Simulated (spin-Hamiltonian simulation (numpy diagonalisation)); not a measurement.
# Mo⁵⁺: a simulated EPR spectrum

The curve is the simulated first-derivative EPR signal of Mo⁵⁺ in a powder at 9.6 GHz. The parameters are chosen ones, not those of a real sample.

```
                    parameter                                                               value
              electron spin S                                                                 1/2
              g along x, y, z                                              1.9511, 1.9511, 1.8862
  A(⁹⁵Mo) along x, y, z (MHz)                                                      95.0, 104, 157
                     isotopes                                                             natural
           neighbouring atoms  1 × Br, 244 MHz (isotropic) and a dipolar part of 41.0 MHz to ⁸¹Br
    microwave frequency (GHz)                                                                 9.6
line width, peak to peak (mT)                                                                 0.8
```

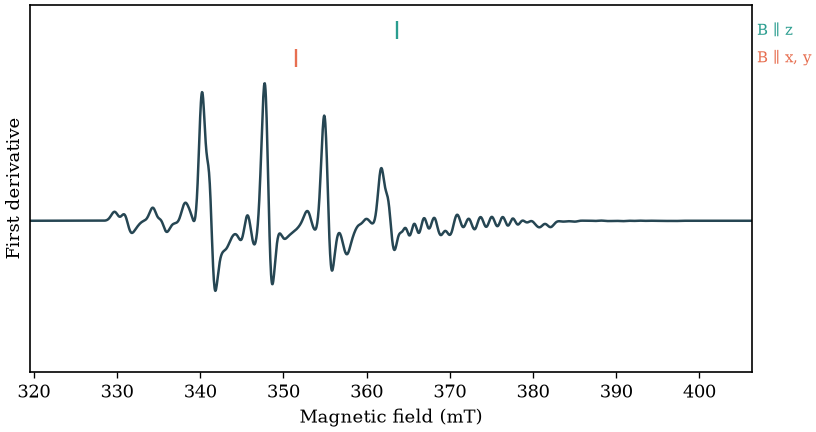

The marks above the curve show where single crystallites absorb with the field along the named axis, hyperfine splitting left out, without the splitting by neighbouring nuclei. By hν = g μ_B B the g values put the signals for fields along x, y and z at 351.5, 351.5 and 363.6 mT, before nuclei split or broaden them. A quarter of molybdenum atoms have a nuclear spin (⁹⁵Mo and ⁹⁷Mo, both 5/2), and the splitting of up to 5.9 mT a step puts their lines on both sides of the strong signal of the rest. The neighbouring Br atom divides every line further, ⁸¹Br by steps of 9.0 mT on average over all directions and ⁷⁹Br by a 7 % smaller one.
